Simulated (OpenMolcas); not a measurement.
**Single-point calculation of MoCl2O2 (part 1 of 3)**

MoCl2O2, multiplicity 3, SMILES O=[Mo](=O)(Cl)Cl, computed with HF/STO-3G, UHF (OpenMolcas 26.06).

The geometry is that of the parent species in another charge or spin state. The geometry comes from this level: PBE0-D4/def2-TZVP.

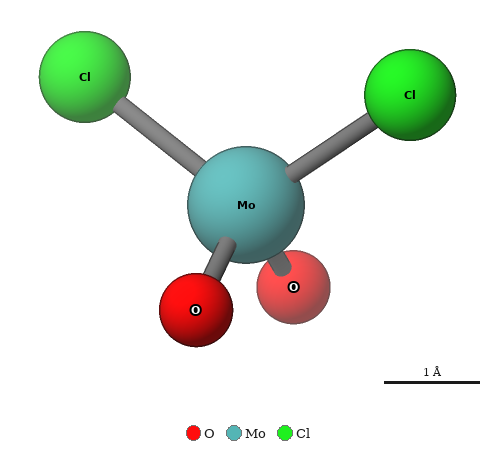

*The input geometry (ball-and-stick view, seen at a tilt). Sticks mark near contacts.*

Bond lengths as drawn: Cl–Mo 2.24 Å and Mo–O 1.66 Å.

Input file
```
* Cl2MoO2 Hartree-Fock

&GATEWAY
 BasLib=$CurrDir
 Coord
 5
 angstrom
 O        0.160790      -0.193810       1.710330
 Mo       0.067390      -0.061640       0.055230
 O        1.227030      -1.074450      -0.573270
 Cl      -1.960190      -0.720580      -0.637400
 Cl       0.504990       2.050480      -0.554890
 Basis=STO-3G
 Group=NoSym

&SEWARD

&SCF
 UHF
 Spin=3
 Thresholds=1e-10 1e-07 1e-07 1e-05
 PrOrbitals=0
```

Launched with:
```bash
export MOLCAS_MEM=1860
pymolcas mol.input > mol.log
```

Output
```
--- Start Module: gateway ---

                                              &GATEWAY

                       available to each process: 1.9 GB of memory, 1 thread

 Basis Set     1 Label: O.STO-3G
 Basis set is read from library:.
 basistype.tbl is not found

 Basis Set     2 Label: MO.STO-3G
 Basis set is read from library:.
 basistype.tbl is not found

 Basis Set     3 Label: O.STO-3G
 Basis set is read from library:.
 basistype.tbl is not found

 Basis Set     4 Label: CL.STO-3G
 Basis set is read from library:.
 basistype.tbl is not found

++    Symmetry information:
      ---------------------

                    Character Table for C1

                             E
                    a        1  x, y, xy, Rz, z, xz, Ry, yz, Rx, I
--

++    Basis set information:
      ----------------------

      Basis set label: O.STO-3G.........

      Electronic valence basis set:
      ------------------
      Associated Effective Charge   8.000000 au
      Associated Actual Charge      8.000000 au
      Nuclear Model: Point charge

      Shell  nPrim  nBasis  Cartesian Spherical Contaminant
         s       6       2        X
         p       3       1        X

      Basis set label: MO.STO-3G.........

      Electronic valence basis set:
      ------------------
      Associated Effective Charge  42.000000 au
      Associated Actual Charge     42.000000 au
      Nuclear Model: Point charge

      Shell  nPrim  nBasis  Cartesian Spherical Contaminant
         s      15       5        X
         p      12       4        X
         d       6       2                 X

      Basis set label: O.STO-3G.........

      Electronic valence basis set:
      ------------------
      Associated Effective Charge   8.000000 au
      Associated Actual Charge      8.000000 au
      Nuclear Model: Point charge

      Shell  nPrim  nBasis  Cartesian Spherical Contaminant
         s       6       2        X
         p       3       1        X

      Basis set label: CL.STO-3G.........

      Electronic valence basis set:
      ------------------
      Associated Effective Charge  17.000000 au
      Associated Actual Charge     17.000000 au
      Nuclear Model: Point charge

      Shell  nPrim  nBasis  Cartesian Spherical Contaminant
         s       9       3        X
         p       6       2        X
--

++    Molecular structure info:
      -------------------------

                    ************************************************
                    **** Cartesian Coordinates / bohr, angstrom ****
                    ************************************************

     Center  Label                x              y              z                     x              y              z
        1      O1               0.303849      -0.366248       3.232055              0.160790      -0.193810       1.710330
        2      MO2              0.127349      -0.116483       0.104370              0.067390      -0.061640       0.055230
        3      O3               2.318751      -2.030416      -1.083323              1.227030      -1.074450      -0.573270
        4      CL4             -3.704222      -1.361699      -1.204511             -1.960190      -0.720580      -0.637400
        5      CL5              0.954293       3.874846      -1.048590              0.504990       2.050480      -0.554890

                    ***************************************
                    *    InterNuclear Distances / bohr    *
                    ***************************************

               1 O1            2 MO2           3 O3            4 CL4           5 CL5
    1 O1       0.000000
    2 MO2      3.142603        0.000000
    3 O3       5.044975        3.142610        0.000000
    4 CL4      6.061244        4.236115        6.061194        0.000000
    5 CL5      6.060848        4.236019        6.060946        7.010526        0.000000

                    *******************************************
                    *    InterNuclear Distances / angstrom    *
                    *******************************************

               1 O1            2 MO2           3 O3            4 CL4           5 CL5
    1 O1       0.000000
    2 MO2      1.662994        0.000000
    3 O3       2.669686        1.662998        0.000000
    4 CL4      3.207472        2.241655        3.207446        0.000000
    5 CL5      3.207263        2.241605        3.207315        3.709810        0.000000
--

            Nuclear Potential Energy            694.60332581 au

--- Stop Module: gateway /rc=_RC_ALL_IS_WELL_ ---

--- Start Module: seward ---

                                              &SEWARD

                       available to each process: 1.9 GB of memory, 1 thread

               SEWARD will generate:
                  Multipole Moment integrals up to order  2
                  Kinetic Energy integrals
                  Nuclear Attraction integrals (point charge)
                  One-Electron Hamiltonian integrals
                  Velocity integrals
                  Orbital angular momentum around ( -0.2089   0.1909  -0.1711 )
                  Velocity quadrupole around ( -0.2089   0.1909  -0.1711 )
                  Two-Electron Repulsion integrals

                   Integrals are discarded if absolute value <: 1.00E-14
                   Integral cutoff threshold is set to       <: 1.00E-16

            Nuclear Potential Energy            694.60332581 au

      Basis set specifications :
      Symmetry species         a
      Basis functions           55

--- Stop Module: seward /rc=_RC_ALL_IS_WELL_ ---
--- Module seward spent 3 seconds ---

--- Start Module: scf ---

                                                &SCF

                       available to each process: 1.9 GB of memory, 1 thread

++    Input section:
      --------------

      Header of the integral files:

      Cartesian coordinates in angstrom:
      -----------------------------------------------------
      No.  Label        X            Y            Z
      -----------------------------------------------------
       1   O1         0.16079000  -0.19381000   1.71033000
       2   MO2        0.06739000  -0.06164000   0.05523000
       3   O3         1.22703000  -1.07445000  -0.57327000
       4   CL4       -1.96019000  -0.72058000  -0.63740000
       5   CL5        0.50499000   2.05048000  -0.55489000
      -----------------------------------------------------
      Nuclear repulsion energy =  694.60332581
--

++    Orbital specifications:
      -----------------------

      Symmetry species               1
                                     a
      Frozen orbitals                0
      Start temperature = 0.500
      End temperature   = 0.010
      Temperature Factor= 0.460
      Deleted orbitals               0
      Total number of orbitals      55
      Number of basis functions     55
--

      Molecular charge                           0.000

++    Optimization specifications:
      ----------------------------

      SCF Algorithm: Conventional USCF
      D(i)-D(i-1) density differences are used
      Number of density matrices in core                 5
      Maximum number of NDDO SCF iterations            400
      Maximum number of HF SCF iterations              400
      Threshold for SCF energy change             1.00E-10
      Threshold for density matrix                1.00E-07
      Threshold for Fock matrix                   1.00E-07
      Threshold for linear dependence             1.00E-09
      Threshold at which DIIS is turned on        1.50E-01
      Maximum depth in the DIIS procedure                5
      Maximum depth in the BFGS Hessian update          30
      Threshold at which QNR/C2DIIS is turned on  7.50E-02
      Threshold for Norm(delta) (QNR/C2DIIS)      1.00E-05
      All orbitals punched on: UHFORB
--

      Input vectors read from INPORB
      Orbital file label: *Guess orbitals

++ Convergence information
                               UHF SCF        iterations: Energy and convergence statistics

Iter     Tot. SCF        One-elec.       Two-elec.     Energy      Max Dij or  Max Fij      DNorm      TNorm      AccCon     Time
         Energy          Energy          Energy        Change      Delta Norm                                                in Sec.

 The total and one-electron energies are shifted by a value of      4000. a.u.

   1  -986.612859016 -4334.193534362  2652.977349538   0.00E+00    1.91E-01*   1.37E+01*    1.73E+01   4.98E+02   None         0.
   2  -990.169177413 -4270.620368459  2585.847865238  -3.56E+00*   5.47E-01*   5.23E-01*    4.96E+00   4.90E+02   EDIIS        0.
   3  -989.436833155 -4332.870200664  2648.830041701   7.32E-01*   1.41E-01*   2.33E-01*    5.25E+00   4.98E+02   EDIIS        0.
   4  -992.564633304 -4287.867581799  2600.699622688  -3.13E+00*   2.26E-01*   1.48E-01*    3.25E+00   4.92E+02   EDIIS        0.
   5  -992.774765387 -4298.225191480  2610.847100286  -2.10E-01*   1.89E-01*   6.43E-02*    1.88E+00   4.94E+02   EDIIS        0.
   6  -992.962396262 -4289.050391483  2601.484669412  -1.88E-01*   2.02E-01*   7.71E-02*    1.20E+00   4.92E+02   EDIIS        0.
   7  -992.989634789 -4295.154282540  2607.561321943  -2.72E-02*   1.12E-01*   4.16E-02*    7.85E-01   4.93E+02   EDIIS        0.
   8  -992.996643703 -4290.336106223  2602.736136712  -7.01E-03*   6.91E-02*   3.29E-02*    4.71E-01   4.93E+02   EDIIS        0.

       Fermi aufbau procedure completed!
      nOcc(alpha)=   47
      nOcc(beta) =   45

   9  -993.003111716 -4294.214582348  2606.608144824  -6.47E-03*   3.47E-02*   1.41E-02*    2.92E-01   4.93E+02   c2DIIS       0.
  10  -993.007091961 -4292.714071979  2605.103654211  -3.98E-03*   5.11E-02*   8.65E-03*    1.22E-01   4.93E+02   QNRc2DIIS    0.
  11  -993.007874019 -4292.885805358  2605.274605531  -7.82E-04*   1.00E-01*   4.68E-03*    7.65E-02   4.93E+02   QNRc2DIIS    0.
  12  -993.008332978 -4292.691281112  2605.079622326  -4.59E-04*   1.69E-02*   3.81E-03*    1.53E-01   4.93E+02   QNRc2DIIS    0.
  13  -993.008410121 -4292.883239321  2605.271503392  -7.71E-05*   2.54E-03*   7.97E-04*    2.67E-02   4.93E+02   QNRc2DIIS    0.
  14  -993.008413442 -4292.898760517  2605.287021266  -3.32E-06*   1.57E-02*   5.44E-04*    3.97E-03   4.93E+02   QNRc2DIIS    0.
  15  -993.008424939 -4292.909158383  2605.297407636  -1.15E-05*   2.52E-03*   1.56E-04*    2.34E-02   4.93E+02   QNRc2DIIS    0.
  16  -993.008425475 -4292.905876325  2605.294125042  -5.36E-07*   2.38E-03*   1.23E-04*    3.79E-03   4.93E+02   QNRc2DIIS    0.
  17  -993.008425774 -4292.906332921  2605.294581339  -2.99E-07*   3.32E-04*   2.92E-05*    3.81E-03   4.93E+02   QNRc2DIIS    0.
  18  -993.008425791 -4292.906153997  2605.294402397  -1.76E-08*   2.79E-04*   1.66E-05*    5.59E-04   4.93E+02   QNRc2DIIS    0.
  19  -993.008425798 -4292.906242206  2605.294490601  -6.31E-09*   7.70E-05*   6.11E-06*    4.81E-04   4.93E+02   QNRc2DIIS    0.
  20  -993.008425798 -4292.906346168  2605.294594562  -7.83E-10*   7.74E-05*   4.48E-06*    1.35E-04   4.93E+02   QNRc2DIIS    0.
  21  -993.008425799 -4292.906385727  2605.294634120  -3.32E-10*   2.48E-05*   2.34E-06*    1.35E-04   4.93E+02   QNRc2DIIS    0.
  22  -993.008425799 -4292.906391877  2605.294640270  -6.46E-11    4.02E-06    1.49E-06*    4.39E-05   4.93E+02   QNRc2DIIS    0.
  23  -993.008425799 -4292.906392046  2605.294640439  -1.00E-11    3.89E-05*   1.54E-06*    6.58E-06   4.93E+02   QNRc2DIIS    0.
  24  -993.008425799 -4292.906406958  2605.294655351  -4.73E-11    5.06E-06    3.15E-07*    7.08E-05   4.93E+02   QNRc2DIIS    0.
  25  -993.008425799 -4292.906409161  2605.294657555  -9.09E-13    1.95E-06    3.06E-07*    8.44E-06   4.93E+02   QNRc2DIIS    0.
  26  -993.008425799 -4292.906409630  2605.294658023  -2.73E-12    2.27E-06    3.03E-07*    3.36E-06   4.93E+02   QNRc2DIIS    0.
  27  -993.008425799 -4292.906410260  2605.294658653   1.82E-12*   5.28E-07    2.99E-07*    3.95E-06   4.93E+02   QNRc2DIIS    0.
  28  -993.008425799 -4292.906410091  2605.294658484  -9.09E-13    2.81E-06    2.98E-07*    8.66E-07   4.93E+02   QNRc2DIIS    0.
  29  -993.008425799 -4292.906408745  2605.294657138  -9.09E-13    1.65E-06    3.00E-07*    5.07E-06   4.93E+02   QNRc2DIIS    0.
  30  -993.008425799 -4292.906408755  2605.294657149  -1.82E-12    7.39E-07    2.96E-07*    2.75E-06   4.93E+02   QNRc2DIIS    0.
  31  -993.008425799 -4292.906408781  2605.294657174  -9.09E-13    5.75E-07    2.94E-07*    1.22E-06   4.93E+02   QNRc2DIIS    0.
  32  -993.008425799 -4292.906408707  2605.294657100   4.55E-12*   5.05E-07    2.92E-07*    9.38E-07   4.93E+02   QNRc2DIIS    0.
  33  -993.008425799 -4292.906408483  2605.294656876  -3.64E-12    5.18E-07    2.90E-07*    8.53E-07   4.93E+02   QNRc2DIIS    0.
  34  -993.008425799 -4292.906408244  2605.294656638   0.00E+00    6.91E-07    2.89E-07*    8.81E-07   4.93E+02   QNRc2DIIS    0.
  35  -993.008425799 -4292.906408196  2605.294656589   0.00E+00    5.37E-07    2.87E-07*    1.13E-06   4.93E+02   QNRc2DIIS    0.
  36  -993.008425799 -4292.906408118  2605.294656511  -9.09E-13    5.15E-07    2.85E-07*    8.77E-07   4.93E+02   QNRc2DIIS    0.
  37  -993.008425799 -4292.906408021  2605.294656414   0.00E+00    5.08E-07    2.83E-07*    8.42E-07   4.93E+02   QNRc2DIIS    0.
  38  -993.008425799 -4292.906407920  2605.294656313   2.73E-12*   5.19E-07    2.82E-07*    8.33E-07   4.93E+02   QNRc2DIIS    0.
  39  -993.008425799 -4292.906407838  2605.294656231  -3.64E-12    5.36E-07    2.80E-07*    8.48E-07   4.93E+02   QNRc2DIIS    0.
  40  -993.008425799 -4292.906407780  2605.294656173   9.09E-13*   5.09E-07    2.78E-07*    8.75E-07   4.93E+02   QNRc2DIIS    0.
  41  -993.008425799 -4292.906407711  2605.294656105   0.00E+00    5.04E-07    2.77E-07*    8.32E-07   4.93E+02   QNRc2DIIS    0.
  42  -993.008425799 -4292.906407631  2605.294656024   9.09E-13*   5.03E-07    2.75E-07*    8.24E-07   4.93E+02   QNRc2DIIS    0.
  43  -993.008425799 -4292.906407580  2605.294655974   9.09E-13*   5.03E-07    2.73E-07*    8.22E-07   4.93E+02   QNRc2DIIS    0.
  44  -993.008425799 -4292.906407539  2605.294655932  -4.55E-12    5.00E-07    2.72E-07*    8.22E-07   4.93E+02   QNRc2DIIS    0.
  45  -993.008425799 -4292.906407501  2605.294655895   1.82E-12*   4.93E-07    2.70E-07*    8.17E-07   4.93E+02   QNRc2DIIS    0.
  46  -993.008425799 -4292.906407469  2605.294655862  -9.09E-13    4.90E-07    2.69E-07*    8.06E-07   4.93E+02   QNRc2DIIS    0.
  47  -993.008425799 -4292.906407433  2605.294655826   4.55E-12*   4.88E-07    2.67E-07*    8.01E-07   4.93E+02   QNRc2DIIS    0.
  48  -993.008425799 -4292.906407394  2605.294655787  -3.64E-12    4.85E-07    2.65E-07*    7.97E-07   4.93E+02   QNRc2DIIS    0.
  49  -993.008425799 -4292.906407359  2605.294655752   1.82E-12*   4.81E-07    2.64E-07*    7.93E-07   4.93E+02   QNRc2DIIS    0.
  50  -993.008425799 -4292.906407328  2605.294655721  -1.82E-12    4.78E-07    2.62E-07*    7.87E-07   4.93E+02   QNRc2DIIS    0.
  51  -993.008425799 -4292.906407299  2605.294655692  -1.82E-12    4.75E-07    2.61E-07*    7.82E-07   4.93E+02   QNRc2DIIS    0.
  52  -993.008425799 -4292.906407274  2605.294655667   0.00E+00    4.72E-07    2.59E-07*    7.77E-07   4.93E+02   QNRc2DIIS    0.
  53  -993.008425799 -4292.906407250  2605.294655643  -3.64E-12    4.69E-07    2.57E-07*    7.72E-07   4.93E+02   QNRc2DIIS    0.
  54  -993.008425799 -4292.906407226  2605.294655619   5.46E-12*   4.66E-07    2.56E-07*    7.67E-07   4.93E+02   QNRc2DIIS    0.
  55  -993.008425799 -4292.906407204  2605.294655597   0.00E+00    4.63E-07    2.54E-07*    7.62E-07   4.93E+02   QNRc2DIIS    0.
  56  -993.008425799 -4292.906407183  2605.294655576  -2.73E-12    4.60E-07    2.53E-07*    7.58E-07   4.93E+02   QNRc2DIIS    0.
  57  -993.008425799 -4292.906407163  2605.294655556   2.73E-12*   4.58E-07    2.51E-07*    7.53E-07   4.93E+02   QNRc2DIIS    0.
  58  -993.008425799 -4292.906407144  2605.294655537   1.82E-12*   4.55E-07    2.50E-07*    7.48E-07   4.93E+02   QNRc2DIIS    0.
  59  -993.008425799 -4292.906407127  2605.294655520  -3.64E-12    4.52E-07    2.48E-07*    7.44E-07   4.93E+02   QNRc2DIIS    0.
  60  -993.008425799 -4292.906407111  2605.294655504   9.09E-13*   4.49E-07    2.47E-07*    7.39E-07   4.93E+02   QNRc2DIIS    0.
  61  -993.008425799 -4292.906407095  2605.294655488   0.00E+00    4.47E-07    2.45E-07*    7.35E-07   4.93E+02   QNRc2DIIS    0.
  62  -993.008425799 -4292.906407081  2605.294655474  -2.73E-12    4.44E-07    2.44E-07*    7.30E-07   4.93E+02   QNRc2DIIS    0.
  63  -993.008425799 -4292.906407067  2605.294655460   3.64E-12*   7.51E-05*   2.42E-07*    7.26E-07   4.93E+02   QNRc2DIIS    0.
  64  -993.008425799 -4292.906406018  2605.294654411  -1.82E-11    1.07E-07    1.44E-08     1.23E-04   4.93E+02   QNRc2DIIS    0.

       Convergence after  64 Iterations
--

 *****************************************************************************************************************************
 *                                             SCF/KS-DFT Program, Final results                                             *
 *                                                       Final Results                                                       *
 *****************************************************************************************************************************

::    Total SCF energy                              -4993.0084257989
      One-electron energy                           -8292.9064060181
      Two-electron energy                            2605.2946544112
      Nuclear repulsion energy                        694.6033258080
      Kinetic energy (interpolated)                  4971.9880715067
      Virial theorem                                    1.0042277564
      Total spin, S(S+1)                                2.2428408405
      Total spin, S                                     1.0788732820
      Max non-diagonal density matrix element           0.0000000358
      Max non-diagonal Fock matrix element              0.0000000051

      No orbitals printed
      No orbitals printed

++    Molecular charges:
      ------------------

      Mulliken charges per centre
      ---------------------------

                            O1                      MO2                     O3                      CL4                     CL5
                     alpha        beta       alpha        beta       alpha        beta       alpha        beta       alpha        beta
      Total        4.5534      3.6048     20.4853     20.4293      4.5534      3.6047      8.7040      8.6806      8.7039      8.6806
      Total              8.1581                 40.9146                  8.1581                 17.3846                 17.3846

      Charge           -0.1581                  1.0854                 -0.1581                 -0.3846                 -0.3846

      Total electronic charge=   92.000000

      Total            charge=   -0.000000
--

++    Molecular orbitals:
      -------------------

      Title: Natural orbitals

      Molecular orbitals for symmetry species 1: a
```

Timing: the OpenMolcas run behind this (5 atoms in its input) took 17 s of wall time on one thread of AMD EPYC (Zen 3). The host was shared with other jobs.
